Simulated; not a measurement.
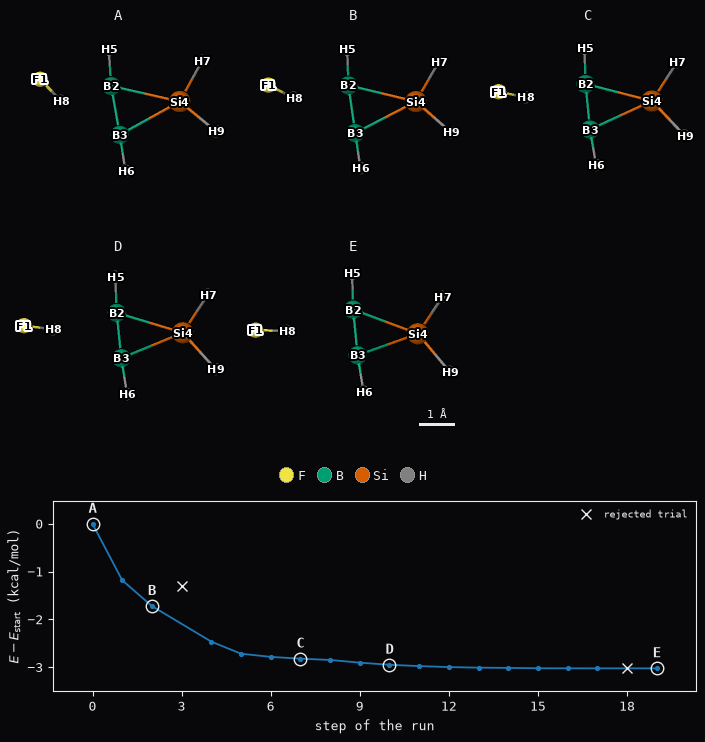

Frames of a relaxation of B₂SiH₅F, marked on the history of the run. Style: ball-and-stick. Shown at a tilt.

Method: RKS PBE0-D4/def2-TZVP.

Input file:
```yaml
crystal:
  periodic: [false, false, false]
  atoms:
    - {symbol: F, position_ang: [-0.916168, 2.763685, 2.056811]}
    - {symbol: B, position_ang: [0.015336, 1.303163, 0.077792]}
    - {symbol: B, position_ang: [-1.046957, 0.254695, 0.310646]}
    - {symbol: Si, position_ang: [0.708089, -0.640699, -0.048265]}
    - {symbol: H, position_ang: [0.881198, 2.040642, -0.301371]}
    - {symbol: H, position_ang: [-1.837900, -0.552195, 0.717207]}
    - {symbol: H, position_ang: [2.052741, -0.416351, -0.670918]}
    - {symbol: H, position_ang: [-1.127904, 2.029255, 1.483291]}
    - {symbol: H, position_ang: [0.547100, -2.094516, 0.287014]}
basis:
  gaussian: {orbitals: def2-TZVP}
hamiltonian: {xc: pbe0, dispersion: d4}
relax: {f_tol: 0.005, max_steps: 200}
```

Command:
```bash
dft run in.yaml --threads 2 --pin off --events-out ev --progress --plain --max-ram 4352MiB
```

> Describe the path.

The energy falls by 3.02 kcal/mol in 17 accepted moves (19 points after the start). Largest force component: 0.55 eV/Å at the start, 0.0028 eV/Å at the end. The line search rejected the trial steps at points 3, 18 of the run, counted from 0. The forces were under the threshold at step 16 (counted from 0), but the run went on from there. The atom that moves furthest after the best rigid fit is F1 (0.88 Å). Largest moves by element: F 0.88 Å, B 0.55 Å, H 0.55 Å, Si 0.19 Å. Some distances before and after: B2–Si4 2.067 → 2.014 Å, B2–B3 1.511 → 1.481 Å, B2–H5 1.199 → 1.179 Å, F1–H8 0.956 → 0.936 Å. Among the angles between lasting bonds that change: B2–B3–H6 169.0° → 176.5°, B3–B2–H5 169.6° → 176.5°, B3–Si4–H9 107.4° → 103.2°. The run took 61 s on 2 threads of Arm Neoverse V1 (shared host). From step 0 to 2: F1 moves most (0.29 Å), energy −1.72 kcal/mol. From step 2 to 7: F1 moves most (0.23 Å), energy −1.10 kcal/mol. From step 7 to 10: F1 moves most (0.23 Å), energy −0.13 kcal/mol. From step 10 to 19: F1 moves most (0.28 Å), energy −0.07 kcal/mol.
